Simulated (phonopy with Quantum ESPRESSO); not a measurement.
# How the atoms of GaH₃ vibrate

GaH₃ in the cubic space group Pm3̄m, with a = 3.499 Å. Drawn are two of the zone-centre modes. The arrows give direction and relative size of each atom's displacement. Modes computed with PBE in Quantum ESPRESSO and phonopy from the forces in 1 × 1 × 1 supercells with displaced atoms (12 × 12 × 12 k-points for the unit cell).

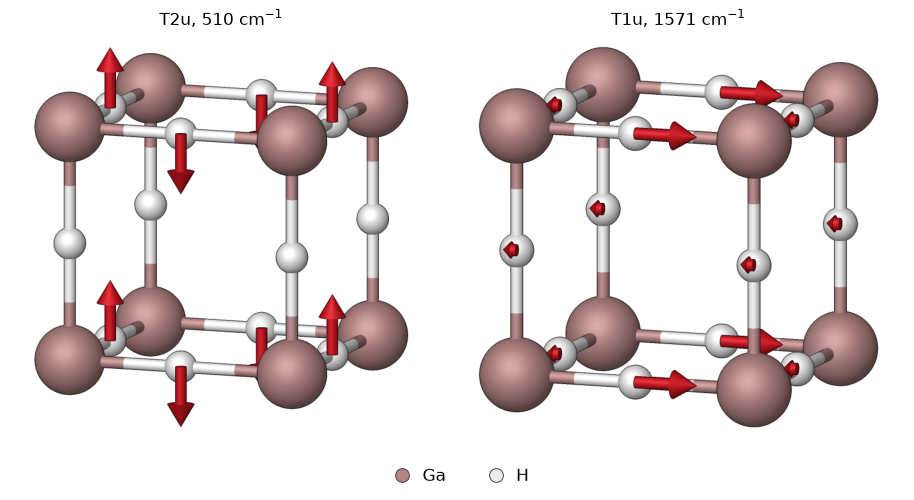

The T2u mode at 510 cm⁻¹ is threefold, so the motion can also point elsewhere; in it only H atoms move. The T1u mode at 1571 cm⁻¹ is threefold, so the motion can also point elsewhere; in it the Ga atom stays at rest and the H atoms move.

The structure was drawn up for calculations; no measured crystal of this kind stands behind it.

The run (Quantum ESPRESSO, forces on displaced supercells, PBE, GaH3, 4 atoms, k-mesh 12×12×12, supercell 1×1×1) took 54 s on 4 threads of Arm Neoverse V1, shared host.

[This study's Quantum ESPRESSO runs used version 7.5.]
